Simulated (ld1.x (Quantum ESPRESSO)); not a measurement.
# Br: generating and testing a PAW potential

Aim: build the potential from the settings below, then test how well it stands in for the atom: other configurations, scattering, ghost states and the plane-wave cutoff that it needs.

The numbers are computed with ld1.x (Quantum ESPRESSO) 7.5 (PW91, scalar-relativistic, spin-unpolarised reference atom).

**1. Starting point**

The settings as typed:

* element: bromine (Br, Z = 35)
* type: PAW
* frozen core: [Ar]
* valence charge: 17
* reference configuration: 3d10 4s2 4p5
* partial waves: 4s (bound): rcut 1.25, rcutus 1.75 bohr; 4s channel at -0.85 Ry: rcut 1.25, rcutus 1.75 bohr; 4p (bound): rcut 1.10, rcutus 1.50 bohr; 4p channel at 0.05 Ry: rcut 1.10, rcutus 1.50 bohr; 3d (bound): rcut 0.80, rcutus 1.00 bohr; 3d channel at -3.5 Ry: rcut 0.80, rcutus 1.00 bohr
* local potential: all-electron potential smoothed inside 0.95 bohr (lloc = -1)
* core correction: Bessel-smoothed model core, default radius (core density twice the valence density)
* augmentation charge: PSQ, inside the norm-conserving radii

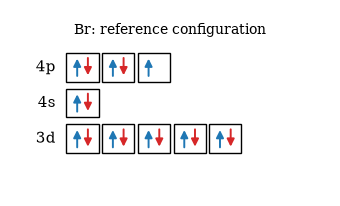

The outer shells as boxes. The arrows follow Hund's rule for the drawing; the calculation itself is spin-unpolarised.

The nodes and maxima of the atom's own shells, from an earlier all-electron run, set the scale for the radii.

All-electron outer shells of the reference configuration (PW91, scalar-relativistic, ld1.x):

```json
{"shell": "3s", "level (eV)": "-238.08", "outermost node (bohr)": "0.23", "outermost maximum (bohr)": "0.48"}
{"shell": "3p", "level (eV)": "-173.56", "outermost node (bohr)": "0.21", "outermost maximum (bohr)": "0.48"}
{"shell": "3d", "level (eV)": "-66.82", "outermost node (bohr)": "–", "outermost maximum (bohr)": "0.43"}
{"shell": "4s", "level (eV)": "-20.21", "outermost node (bohr)": "0.67", "outermost maximum (bohr)": "1.41"}
{"shell": "4p", "level (eV)": "-7.91", "outermost node (bohr)": "0.70", "outermost maximum (bohr)": "1.66"}
```

**2. Generating the potential**

File Br.in:

```
 &input
   title='Br', zed=35., rel=1, dft='PW91', iswitch=3,
   config='[Ar] 3d10 4s2 4p5',
   nld=3, rlderiv=1.90, eminld=-7.0, emaxld=5.0, deld=0.02
 /
 &inputp
   pseudotype=3, lpaw=.true., tm=.true., lloc=-1, rcloc=0.95,
   nlcc=.true., new_core_ps=.true.,
   which_augfun='PSQ', rmatch_augfun_nc=.true.,
   file_pseudopw='Br.UPF', file_wfcaegen='ae.wfc', file_wfcncgen='nc.wfc', file_beta='beta', file_chi='chi', file_wfcusgen='us.wfc'
 /
6
4S  1  0   2.00   0.00  1.25  1.75  0.0
4S  1  0   0.00  -0.85  1.25  1.75  0.0
4P  2  1   5.00   0.00  1.10  1.50  0.0
4P  2  1   0.00   0.05  1.10  1.50  0.0
3D  3  2  10.00   0.00  0.80  1.00  0.0
3D  3  2   0.00  -3.50  0.80  1.00  0.0
 &test
   configts(1)='3d10 4s2 4p5'
 /
```

On the command line:

```bash
$ ld1.x < Br.in > Br.out
```

Output in Br.out (without the banner and most projector matrices):

```text
     Program LD1 v.7.5
     --------------------------- All-electron run ----------------------------

     Br
     scalar relativistic calculation

     atomic number is 35.00
     dft =PW91   lsd =0 sic =0 latt =0  beta=0.20 tr2=1.0E-14
     Exchange-correlation= PW91
                           (   1   4   2   2   0   0   0)
     mesh =1213 r(mesh) =  98.95369 a.u. xmin = -7.00 dx = 0.01250
     1 Ry =  13.60569312 eV, c = 137.03599908

     n l     nl                  e(Ry)          e(Ha)          e(eV)
     1 0     1S 1( 2.00)      -979.0345      -489.5173    -13320.4430
     2 0     2S 1( 2.00)      -127.4065       -63.7033     -1733.4539
     2 1     2P 1( 6.00)      -112.3895       -56.1947     -1529.1364
     3 0     3S 1( 2.00)       -17.4982        -8.7491      -238.0748
     3 1     3P 1( 6.00)       -12.7565        -6.3782      -173.5607
     3 2     3D 1(10.00)        -4.9115        -2.4558       -66.8246
     4 0     4S 1( 2.00)        -1.4852        -0.7426       -20.2074
     4 1     4P 1( 5.00)        -0.5814        -0.2907        -7.9106

     final scf error:  1.7E-15 reached in  30 iterations

     Etot =   -5213.912872 Ry,   -2606.956436 Ha,  -70938.898505 eV

     Ekin =    5326.639095 Ry,    2663.319547 Ha,   72472.616903 eV
     Encl =  -12571.139896 Ry,   -6285.569948 Ha, -171039.071631 eV
     Eh   =    2215.874607 Ry,    1107.937304 Ha,   30148.509904 eV
     Exc  =    -185.286678 Ry,     -92.643339 Ha,   -2520.953681 eV

     normalization and overlap integrals

     s(1S/1S) =  1.000000  <r> =   0.0427  <r2> =    0.0025  r(max) =   0.0279
     s(2S/2S) =  1.000000  <r> =   0.1895  <r2> =    0.0424  r(max) =   0.1584
     s(2P/2P) =  1.000000  <r> =   0.1654  <r2> =    0.0335  r(max) =   0.1280
     s(3S/3S) =  1.000000  <r> =   0.5515  <r2> =    0.3499  r(max) =   0.4817
     s(3P/3P) =  1.000000  <r> =   0.5641  <r2> =    0.3729  r(max) =   0.4817
     s(3D/3D) =  1.000000  <r> =   0.5904  <r2> =    0.4327  r(max) =   0.4305
     s(4S/4S) =  1.000000  <r> =   1.6731  <r2> =    3.2146  r(max) =   1.4115
     s(4P/4P) =  1.000000  <r> =   2.1043  <r2> =    5.2342  r(max) =   1.6606

     ------------------------ End of All-electron run ------------------------

     --------------------- Generating PAW atomic setup --------------------

      Generating local potential from pseudized AE potential:
      Matching radius rcloc =   0.9500

      Local pseudo, rcloc= 0.946 Estimated cut-off energy=    27.45 Ry

      Computing core charge for nlcc:

       r > 0.25 : true rho core
      Core charge pseudized with two Bessel functions
      Integrated core pseudo-charge :  15.45
      Wfc-us  4S rcutus= 1.768  Estimated cut-off energy=    15.36 Ry
      Wfc-us  4S rcutus= 1.768  Estimated cut-off energy=    16.84 Ry
      Wfc-us  4P rcutus= 1.484  Estimated cut-off energy=    33.18 Ry
      Wfc-us  4P rcutus= 1.484  Estimated cut-off energy=    34.04 Ry
      Wfc-us  3D rcutus= 0.995  Estimated cut-off energy=   120.26 Ry
      Wfc-us  3D rcutus= 0.995  Estimated cut-off energy=   145.42 Ry

     Required augmentation: PSQ   radius:    1.750000

     Q pseudized with Bessel functions
     Expected ecutrho=     647.1756 due to l1=  2   l2=  2

     Estimated PAW energy = -451.860404 Ryd

     The PAW screened D coefficients
     6.64039     4.56999     0.00000     0.00000     0.00000     0.00000
     4.56999     3.14731     0.00000     0.00000     0.00000     0.00000
     0.00000     0.00000     0.93867     0.99315     0.00000     0.00000
     0.00000     0.00000     0.99315     1.05081     0.00000     0.00000
     0.00000     0.00000     0.00000     0.00000    -6.35396    -3.36007
     0.00000     0.00000     0.00000     0.00000    -3.36007    -1.78072

     The PAW descreened D coefficients (US)
     1.69017     1.11719     0.00000     0.00000     0.00000     0.00000
     1.11719     0.73784     0.00000     0.00000     0.00000     0.00000
     0.00000     0.00000     1.43333     1.46815     0.00000     0.00000
     0.00000     0.00000     1.46815     1.50356     0.00000     0.00000
     0.00000     0.00000     0.00000     0.00000     9.93845     5.94907
     0.00000     0.00000     0.00000     0.00000     5.94907     3.52826

     ------------------- End of pseudopotential generation -------------------

     [... the all-electron block is printed once more ...]


     Computing logarithmic derivative in   1.89349
     Computing logarithmic derivative in   1.89349
     Computing the partial wave expansion
     R is outside the sphere for l=    0 j= 0.00
     R is outside the sphere for l=    0 j= 0.00
     R is outside the sphere for l=    1 j= 0.00
     R is outside the sphere for l=    1 j= 0.00
     R is outside the sphere for l=    2 j= 0.00
     R is outside the sphere for l=    2 j= 0.00

     ---------------------- Testing the pseudopotential ----------------------

     Br
     scalar relativistic calculation

     atomic number is 35.00   valence charge is 17.00
     dft = SLA  PW   GGX  GGC   lsd =0 sic =0 latt =0  beta=0.20 tr2=1.0E-14
     mesh =1213 r(mesh) =  98.95369 xmin = -7.00 dx = 0.01250

     n l     nl             e AE (Ry)        e PS (Ry)    De AE-PS (Ry)
     3 2     3D   1(10.00)       -4.91152       -4.91156        0.00004
     1 0     4S   1( 2.00)       -1.48522       -1.48523        0.00001
     2 1     4P   1( 5.00)       -0.58142       -0.58143        0.00000

     eps = 1.6E-16  iter =  6

     Etot =   -5213.912872 Ry,   -2606.956436 Ha,  -70938.898505 eV
     Etotps =  -451.860560 Ry,    -225.930280 Ha,   -6147.876110 eV

     Ekin =     474.171227 Ry,     237.085614 Ha,    6451.428203 eV
     Encl =   -1003.632890 Ry,    -501.816445 Ha,  -13655.121116 eV
     Ehrt =     262.887716 Ry,     131.443858 Ha,    3576.769587 eV
     Ecxc =    -185.286612 Ry,     -92.643306 Ha,   -2520.952785 eV
     (Ecc =     -80.597571 Ry,     -40.298785 Ha,   -1096.585816 eV)

     ---------------------- End of pseudopotential test ----------------------
```

It took 2.1 s on 1 thread, shared host. (Generation and the later configuration tests together.)

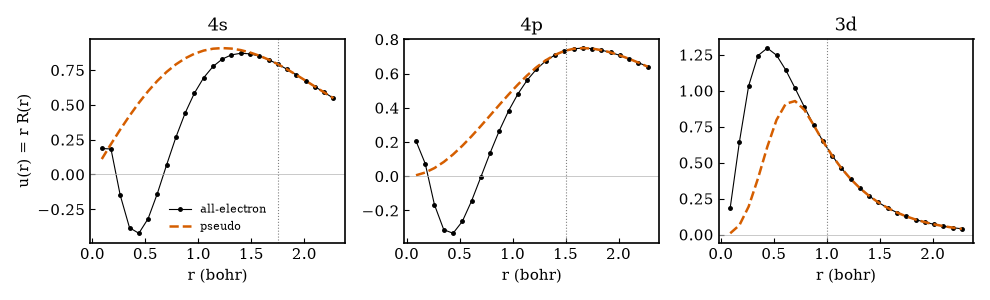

Bound waves of the atom and their pseudo partners (4s, 4p, 3d), with the matching radii dotted. The curves join 26 sampled radii, too few to resolve the innermost nodes.

**3. Testing the new file in other configurations**

File Br.test.in:

```
 &input
   title='Br', zed=35., rel=1, dft='PW91', iswitch=2,
   config='[Ar] 3d10 4s2 4p5'
 /
 &test
   file_pseudo='Br.UPF', nconf=8,
   configts(1)='3d10 4s2 4p5',
   configts(2)='3d10 4s2 4p4',
   configts(3)='3d10 4s2 4p3',
   configts(4)='3d10 4s2 4p2',
   configts(5)='3d10 4s2 4p4.5',
   configts(6)='3d10 4s2 4p5.3',
   configts(7)='3d9 4s2 4p6',
   configts(8)='3d10 4s1 4p5'
 /
```

On the command line:

```bash
$ ld1.x < Br.test.in > Br.test.out
```

Br.test.out, the pseudopotential blocks, each with the warnings that came before it:

```text
     ---------------------- Testing the pseudopotential ----------------------

     Br
     scalar relativistic calculation

     atomic number is 35.00   valence charge is 17.00
     dft =SLA  PW   GGX  GGC   lsd =0 sic =0 latt =0  beta=0.20 tr2=1.0E-14
     mesh =1213 r(mesh) =  98.95369 xmin = -7.00 dx = 0.01250

     n l     nl             e AE (Ry)        e PS (Ry)    De AE-PS (Ry)
     3 2     3D   1(10.00)       -4.91152       -4.91156        0.00004
     1 0     4S   1( 2.00)       -1.48522       -1.48523        0.00001
     2 1     4P   1( 5.00)       -0.58142       -0.58143        0.00000

     eps = 5.6E-17  iter =  6

     Etot =   -5213.912872 Ry,   -2606.956436 Ha,  -70938.898505 eV
     Etotps =  -451.860560 Ry,    -225.930280 Ha,   -6147.876110 eV

     Ekin =     474.171227 Ry,     237.085614 Ha,    6451.428204 eV
     Encl =   -1003.632891 Ry,    -501.816445 Ha,  -13655.121117 eV
     Ehrt =     262.887716 Ry,     131.443858 Ha,    3576.769587 eV
     Ecxc =    -185.286612 Ry,     -92.643306 Ha,   -2520.952785 eV
     (Ecc =     -80.597571 Ry,     -40.298785 Ha,   -1096.585816 eV)

     ---------------------- End of pseudopotential test ----------------------

     ---------------------- Testing the pseudopotential ----------------------

     Br
     [...]
     n l     nl             e AE (Ry)        e PS (Ry)    De AE-PS (Ry)
     3 2     3D   1(10.00)       -5.73536       -5.73628        0.00092
     1 0     4S   1( 2.00)       -2.24022       -2.24024        0.00001
     2 1     4P   1( 4.00)       -1.28872       -1.28873        0.00001

     eps = 6.8E-15  iter = 13

     Etot =   -5212.985995 Ry,   -2606.492997 Ha,  -70926.287699 eV
     Etotps =  -450.933514 Ry,    -225.466757 Ha,   -6135.263006 eV
     dEtot_ae =       0.926877 Ry
     dEtot_ps =       0.927046 Ry,   Delta E=      -0.000169 Ry

     [...]
     ---------------------- End of pseudopotential test ----------------------

     Warning: n=3, l=2 expected 0 nodes, found 1
     ---------------------- Testing the pseudopotential ----------------------

     Br
     [...]
     n l     nl             e AE (Ry)        e PS (Ry)    De AE-PS (Ry)
     3 2     3D   1(10.00)       -6.68203       -6.68506        0.00302
     1 0     4S   1( 2.00)       -3.08245       -3.08255        0.00010
     2 1     4P   1( 3.00)       -2.08044       -2.08053        0.00009

     eps = 7.5E-16  iter = 12

     Etot =   -5211.307890 Ry,   -2605.653945 Ha,  -70903.455914 eV
     Etotps =  -449.255086 Ry,    -224.627543 Ha,   -6112.426829 eV
     dEtot_ae =       2.604982 Ry
     dEtot_ps =       2.605474 Ry,   Delta E=      -0.000492 Ry

     [...]
     ---------------------- End of pseudopotential test ----------------------

     ---------------------- Testing the pseudopotential ----------------------

     Br
     [...]
     n l     nl             e AE (Ry)        e PS (Ry)    De AE-PS (Ry)
     3 2     3D   1(10.00)       -7.73181       -7.73872        0.00691  !
     1 0     4S   1( 2.00)       -3.99297       -3.99333        0.00036
     2 1     4P   1( 2.00)       -2.93930       -2.93968        0.00037

     eps = 3.8E-15  iter = 16

     Etot =   -5208.803482 Ry,   -2604.401741 Ha,  -70869.381715 eV
     Etotps =  -446.750045 Ry,    -223.375023 Ha,   -6078.344015 eV
     dEtot_ae =       5.109390 Ry
     dEtot_ps =       5.110515 Ry,   Delta E=      -0.001125 Ry

     [...]
     ---------------------- End of pseudopotential test ----------------------

     ---------------------- Testing the pseudopotential ----------------------

     Br
     [...]
     n l     nl             e AE (Ry)        e PS (Ry)    De AE-PS (Ry)
     3 2     3D   1(10.00)       -5.30635       -5.30671        0.00036
     1 0     4S   1( 2.00)       -1.85017       -1.85017        0.00001
     2 1     4P   1( 4.50)       -0.92304       -0.92304        0.00000

     eps = 6.7E-15  iter = 10

     Etot =   -5213.537911 Ry,   -2606.768955 Ha,  -70933.796896 eV
     Etotps =  -451.485531 Ry,    -225.742766 Ha,   -6142.773588 eV
     dEtot_ae =       0.374961 Ry
     dEtot_ps =       0.375028 Ry,   Delta E=      -0.000067 Ry

     [...]
     ---------------------- End of pseudopotential test ----------------------

     ---------------------- Testing the pseudopotential ----------------------

     Br
     [...]
     n l     nl             e AE (Ry)        e PS (Ry)    De AE-PS (Ry)
     3 2     3D   1(10.00)       -4.69327       -4.69322       -0.00005
     1 0     4S   1( 2.00)       -1.28047       -1.28048        0.00001
     2 1     4P   1( 5.30)       -0.38991       -0.38992        0.00001

     eps = 1.8E-15  iter =  9

     Etot =   -5214.058268 Ry,   -2607.029134 Ha,  -70940.876719 eV
     Etotps =  -452.005986 Ry,    -226.002993 Ha,   -6149.854731 eV
     dEtot_ae =      -0.145396 Ry
     dEtot_ps =      -0.145426 Ry,   Delta E=       0.000030 Ry

     [...]
     ---------------------- End of pseudopotential test ----------------------

     ---------------------- Testing the pseudopotential ----------------------

     Br
     [...]
     n l     nl             e AE (Ry)        e PS (Ry)    De AE-PS (Ry)
     3 2     3D   1( 9.00)       -5.81891       -5.89629        0.07737  !
     1 0     4S   1( 2.00)       -1.64918       -1.64574       -0.00344
     2 1     4P   1( 6.00)       -0.67737       -0.67872        0.00135

     eps = 5.7E-15  iter = 17

     Etot =   -5209.181574 Ry,   -2604.590787 Ha,  -70874.525921 eV
     Etotps =  -447.090514 Ry,    -223.545257 Ha,   -6082.976326 eV
     dEtot_ae =       4.731298 Ry
     dEtot_ps =       4.770046 Ry,   Delta E=      -0.038749 Ry

     [...]
     ---------------------- End of pseudopotential test ----------------------

     ---------------------- Testing the pseudopotential ----------------------

     Br
     [...]
     n l     nl             e AE (Ry)        e PS (Ry)    De AE-PS (Ry)
     3 2     3D   1(10.00)       -5.84995       -5.85133        0.00138
     1 0     4S   1( 1.00)       -2.30044       -2.30052        0.00007
     2 1     4P   1( 5.00)       -1.33706       -1.33708        0.00002

     eps = 7.5E-15  iter =  9

     Etot =   -5212.028542 Ry,   -2606.014271 Ha,  -70913.260888 eV
     Etotps =  -449.975978 Ry,    -224.987989 Ha,   -6122.235076 eV
     dEtot_ae =       1.884330 Ry
     dEtot_ps =       1.884581 Ry,   Delta E=      -0.000251 Ry

     [...]
     ---------------------- End of pseudopotential test ----------------------
```

Excitation and ionisation energies from 3d10 4s2 4p5, with the error of the potential. A star marks tests that logged a warning.

| valence configuration | charge | ΔE all-electron (eV) | error AE − PS (meV) |
| --- | --- | --- | --- |
| 3d10 4s2 4p4 | +1 | 12.611 | -2.3 |
| 3d10 4s2 4p3 * | +2 | 35.443 | -6.7 |
| 3d10 4s2 4p2 | +3 | 69.517 | -15 |
| 3d10 4s2 4p4.5 | +0.5 | 5.102 | -0.9 |
| 3d10 4s2 4p5.3 | -0.3 | -1.978 | +0.4 |
| 3d9 4s2 4p6 | 0 | 64.373 | -527 |
| 3d10 4s1 4p5 | +1 | 25.638 | -3.4 |

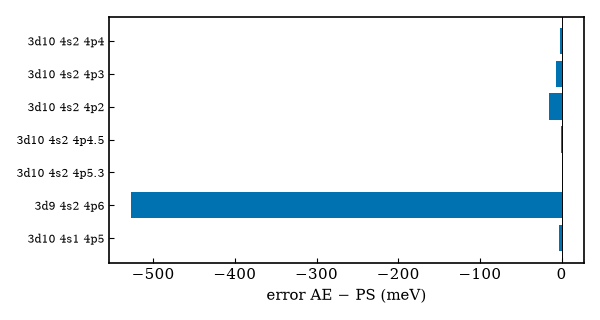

Error of the potential in each test configuration.

**4. Logarithmic derivatives**

Taken from the files of the generation run. The phase is arctan(r·u′/u) with u = r·R, unwrapped, with energies in Ry. A pole is an energy at which the radial function vanishes at the test radius. The pseudo phase is shifted by a multiple of π to meet the all-electron one at the reference energy. Levels narrower than the energy grid can be missing from the poles. The last column is the largest difference on the grid between −1 and +1 Ry.

| channel | radius (bohr) | reference (Ry) | poles AE | poles PS | window around the reference with phases within 0.05 rad (Ry) | largest difference near zero (rad) |
| --- | --- | --- | --- | --- | --- | --- |
| s | 1.89 | -1.49 | 0.89 | 0.89 | the whole range | 0.000 |
| p | 1.89 | -0.58 | 2.66 | 2.63 | below 4.5 | 0.000 |
| d | 1.89 | -4.91 | -4.87 | -4.87 | the whole range | 0.000 |

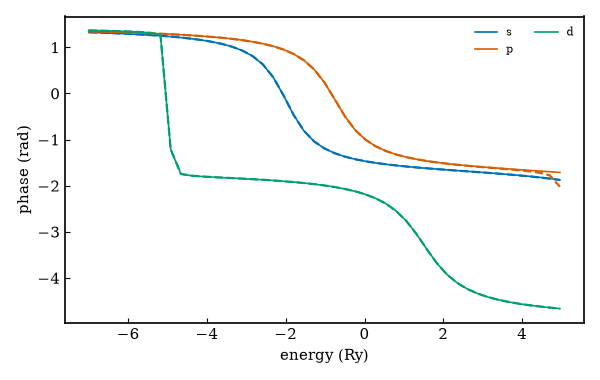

All-electron (solid) and pseudo (dashed) phases against energy.

**5. Cutoff and ghost test in a Bessel basis**

A separate test, outside the generator: the pseudo-atom's Hamiltonian at the reference potential is diagonalised in spherical Bessel functions j_l(qr) that vanish at 20 bohr, with q² up to the cutoff.

All-electron valence levels (Ry): 4s -1.4852, 4p -0.5814, 3d -4.9115. The lowest levels of each channel (Ry) by cutoff; the last column sums, over occupied levels, occupation times the distance from the level at 400 Ry. A positive value at high cutoff is not a bound level.

| cutoff (Ry) | s #1 | s #2 | p #1 | d #1 | f #1 | Σ f·Δε (mRy) |
| --- | --- | --- | --- | --- | --- | --- |
| 8 | -1.4848 | -0.0384 | -0.5721 | 0.0724 | 0.1207 | 49887.2 |
| 18 | -1.4851 | -0.0384 | -0.5807 | -0.1543 | 0.1207 | 47576.1 |
| 35 | -7.8399 | -1.4852 | -0.5813 | -2.2231 | 0.1207 | 26885.1 |
| 55 | -13.3422 | -1.4852 | -0.5814 | -4.2642 | 0.1207 | 6473.8 |
| 80 | -14.4750 | -1.4852 | -0.5815 | -4.8322 | 0.1207 | 793.5 |
| 120 | -14.7457 | -1.4852 | -0.5815 | -4.9095 | 0.1207 | 20.7 |
| 160 | -14.7582 | -1.4852 | -0.5815 | -4.9107 | 0.1207 | 8.2 |
| 200 | -14.7595 | -1.4852 | -0.5815 | -4.9113 | 0.1207 | 2.0 |
| 260 | -14.7595 | -1.4852 | -0.5815 | -4.9115 | 0.1207 | 0.8 |
| 350 | -14.7595 | -1.4852 | -0.5815 | -4.9115 | 0.1207 | 0.2 |
| 400 | -14.7595 | -1.4852 | -0.5815 | -4.9115 | 0.1207 | 0.0 |

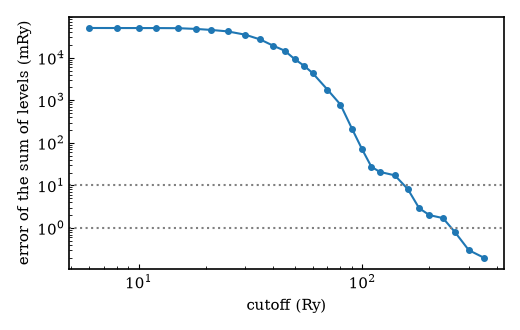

Occupation-weighted error of the valence levels against the cutoff; the dotted lines mark 10 and 1 mRy.

The sum stays within 10 mRy from 160 Ry and within 1 mRy from 260 Ry. The sum leaves out empty levels, which can need more. Ghost test: ghost state, bound below the all-electron valence or empty levels of the same l: s at -200.8 eV.

**6. Outcome**

```
                                                quantity                      value
               cutoffs for 10 and 1 mRy, occupied levels          160 Ry and 260 Ry
                                            bound ghosts            s at -200.81 eV
                            largest test error (AE − PS)  -527 meV, for 3d9 4s2 4p6
largest phase difference near zero energy, channels read                  0.000 rad
         lowest eigenvalue of the overlap (Bessel basis)                  0.164 (s)
               density cutoff estimated by the generator                     647 Ry
```

**Reading.** It has a bound ghost (s), a state that the atom doesn't have, and that rules the file out. By total energies transferability is poor: the largest error is 527 meV on 64.4 eV, for 3d9 4s2 4p6. That test lies far up in energy; among those under 40 eV, nearer to bonding, the largest error is 6.7 meV. By its cutoff, 160 Ry for the looser tolerance, it is very hard. The slowest occupied level is 3d: taken alone it needs 160 Ry to come within 1 mRy, against 15 Ry for 4p. Near zero energy the phases of the channels with partial waves agree within 0.001 rad.
